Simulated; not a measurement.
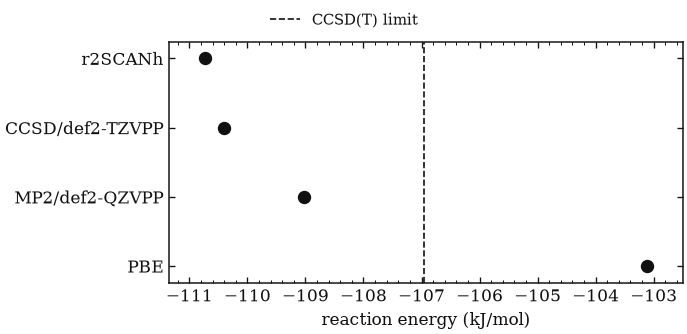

Electronic reaction energy of C₂H₆AlBr (C[CH2][AlH][Br]) + NH₃ (N) → AlNH₃Br ([NH2][AlH][Br]) + C₂H₆ (CC) (SMILES in brackets) at several levels (functionals in def2-TZVPP unless a basis is named), isolated molecules at PBE0-D4 triple-zeta geometries, minima by their frequencies, no zero-point or thermal terms. The line is frozen-core CCSD(T) at the basis limit (MP2 extrapolated from triple and quadruple zeta, plus CCSD(T) less MP2 in a smaller set). The distance of CCSD/def2-TZVPP and MP2/def2-QZVPP to the limit includes basis error.

What range do the values span, the line included?

From −110.7 kJ/mol (r2SCANh) to −103.1 kJ/mol (PBE).

Which level comes closest to the line (CCSD(T) limit), and which misses most?

Closest MP2/def2-QZVPP (−109.0 kJ/mol), against −107.0 kJ/mol; farthest PBE (−103.1 kJ/mol).

Known limits of this run: no scalar relativity up to krypton; outer-core shells are correlated without core-valence functions, which makes the correlated values less sure; one conformer of each flexible molecule.
